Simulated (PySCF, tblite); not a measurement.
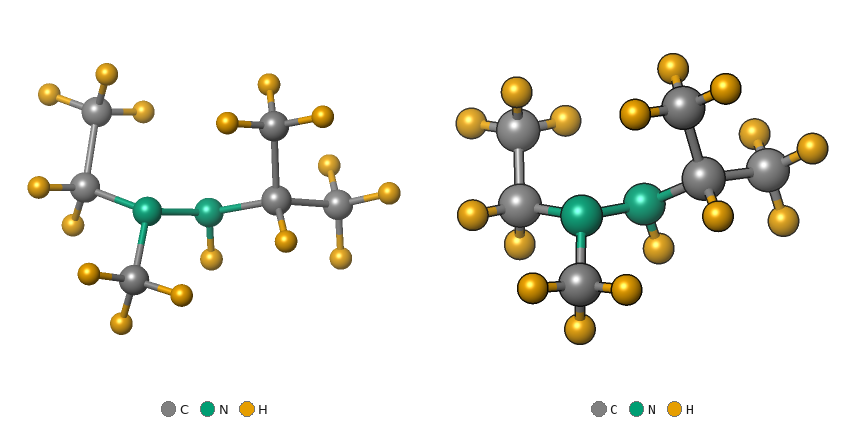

The same structure drawn twice, from different directions.

Computed geometry: GFN2-xTB optimisation. A GFN2-xTB frequency run at this geometry shows a minimum.

Count the atoms of each element.

Answer. C6H16N2, 24 atoms: 6 carbon, 16 hydrogen and 2 nitrogen.

How many bonds of each kind are drawn?

Answer. 15 C–H, 3 C–C, 3 C–N, 1 N–N, 1 N–H.

Describe its rings.

Answer. It has no ring.

What is the point group of this geometry?

Answer. C1.

What is its SMILES?

Answer. CCN(C)NC(C)C

More results for the same structure follow; atom numbers are the same in all pictures, views and colours differ.

**Shape**

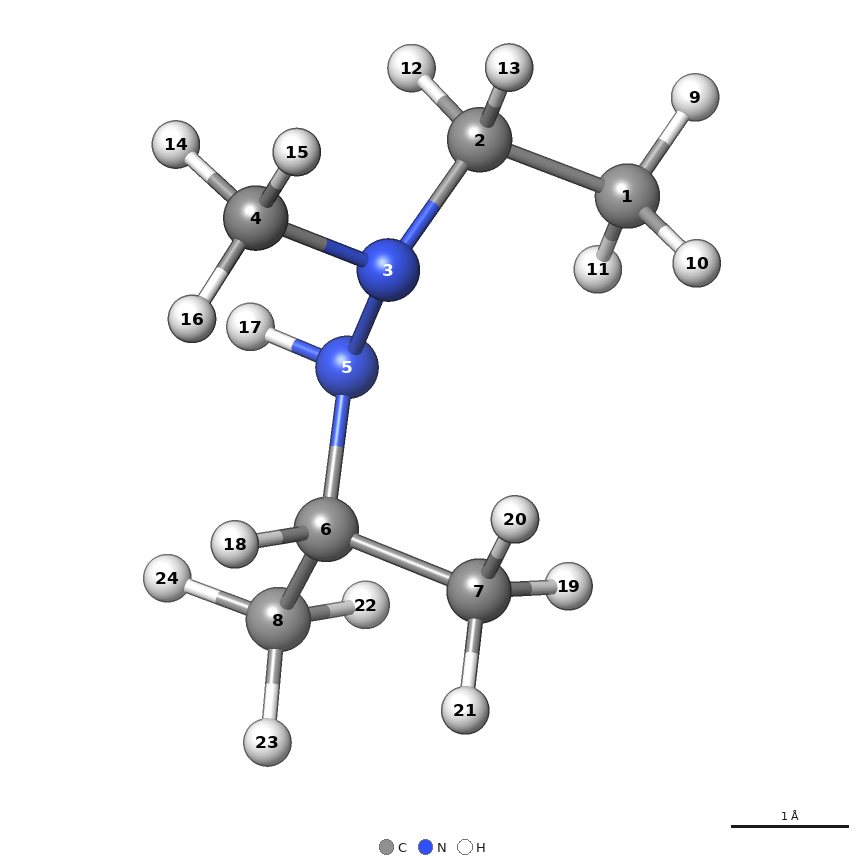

Atoms carry their numbers in the input. A GFN2-xTB frequency run at this geometry shows a minimum.

What are the angles C1–C2–H13, C2–C1–H9, C2–C1–H10, C2–N3–C4, N3–C2–H12, N3–C2–H13, N3–C4–H14, N3–C4–H15, N3–C4–H16, N3–N5–H17, C4–N3–N5, C6–C7–H21?

| angle | degrees |
| --- | --- |
| C1–C2–H13 | 109.9 |
| C2–C1–H9 | 110.0 |
| C2–C1–H10 | 110.0 |
| C2–N3–C4 | 111.6 |
| N3–C2–H12 | 111.1 |
| N3–C2–H13 | 107.2 |
| N3–C4–H14 | 112.5 |
| N3–C4–H15 | 109.2 |
| N3–C4–H16 | 109.3 |
| N3–N5–H17 | 111.5 |
| C4–N3–N5 | 113.2 |
| C6–C7–H21 | 110.4 |

**Electronic properties**

A GFN2-xTB frequency run at this geometry shows a minimum. Method: PBE0/pcSseg-1, gas phase (PySCF 2.14.0).

What is the HOMO energy (Kohn–Sham orbital)?

Answer. −6.39 eV.

What is the LUMO energy (Kohn–Sham orbital)?

Answer. 1.38 eV.

Estimate the dipole moment.

Answer. 1.35 D.

**Charges**

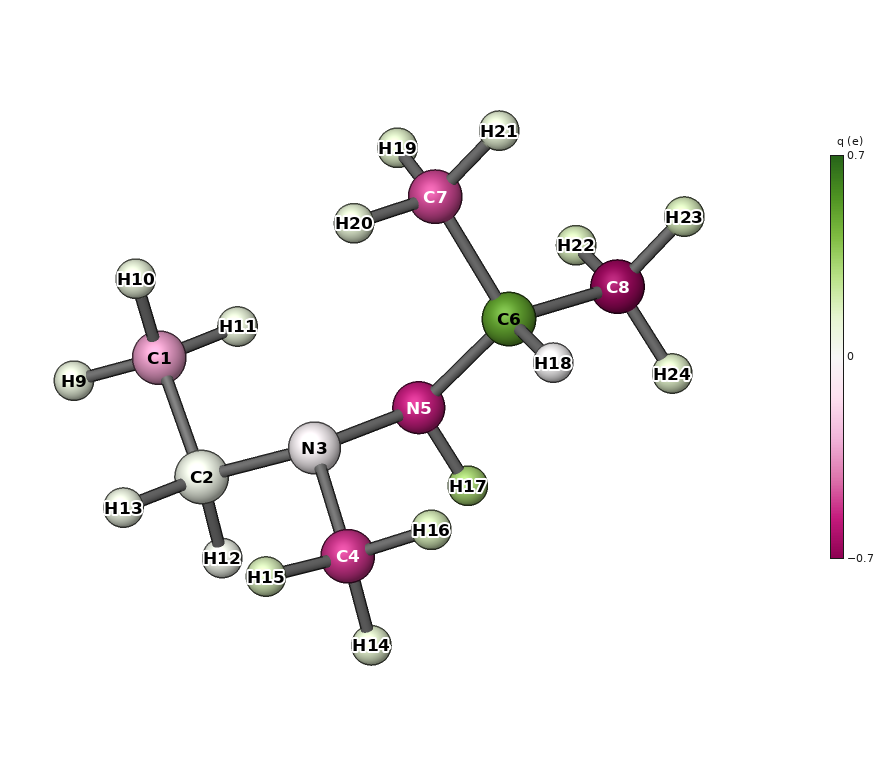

Atoms are coloured by their ESP-fitted charges. A GFN2-xTB frequency run at this geometry shows a minimum. Properties computed with PBE0/pcSseg-1, gas phase (PySCF 2.14.0).

Which atom carries the highest charge (most positive or least negative)?

Answer. C6 (0.50 e).

And the lowest?

Answer. C8 (−0.66 e).

Give the ESP-fitted charges atom by atom.

```json
{"atom": "C1", "value (e)": "−0.33"}
{"atom": "C2", "value (e)": "0.05"}
{"atom": "N3", "value (e)": "−0.03"}
{"atom": "C4", "value (e)": "−0.52"}
{"atom": "N5", "value (e)": "−0.55"}
{"atom": "C6", "value (e)": "0.50"}
{"atom": "C7", "value (e)": "−0.49"}
{"atom": "C8", "value (e)": "−0.66"}
{"atom": "H9", "value (e)": "0.09"}
{"atom": "H10", "value (e)": "0.09"}
{"atom": "H11", "value (e)": "0.10"}
{"atom": "H12", "value (e)": "0.04"}
{"atom": "H13", "value (e)": "0.07"}
{"atom": "H14", "value (e)": "0.13"}
{"atom": "H15", "value (e)": "0.18"}
{"atom": "H16", "value (e)": "0.18"}
{"atom": "H17", "value (e)": "0.31"}
{"atom": "H18", "value (e)": "−0.01"}
{"atom": "H19", "value (e)": "0.14"}
{"atom": "H20", "value (e)": "0.11"}
{"atom": "H21", "value (e)": "0.11"}
{"atom": "H22", "value (e)": "0.17"}
{"atom": "H23", "value (e)": "0.17"}
{"atom": "H24", "value (e)": "0.15"}
```

**NMR shielding**

The questions are on isotropic NMR shieldings of the H atoms. A GFN2-xTB frequency run at this geometry shows a minimum. Properties computed with GIAO PBE0/pcSseg-1 NMR shielding, non-relativistic, gas phase (PySCF 2.14.0).

List the isotropic NMR shieldings of the H atoms.

| atom | σ (ppm) |
| --- | --- |
| H9 | 30.93 |
| H10 | 30.74 |
| H11 | 29.56 |
| H12 | 29.62 |
| H13 | 29.13 |
| H14 | 30.08 |
| H15 | 29.28 |
| H16 | 28.65 |
| H17 | 30.96 |
| H18 | 28.61 |
| H19 | 31.18 |
| H20 | 29.55 |
| H21 | 31.03 |
| H22 | 30.78 |
| H23 | 30.57 |
| H24 | 30.84 |

Wall-clock times with 24 atoms in the input: PBE0/pcSseg-1 NMR shielding in PySCF, 39 s, on one thread of Arm Neoverse V2. The hosts were shared with other jobs, which can slow a run.
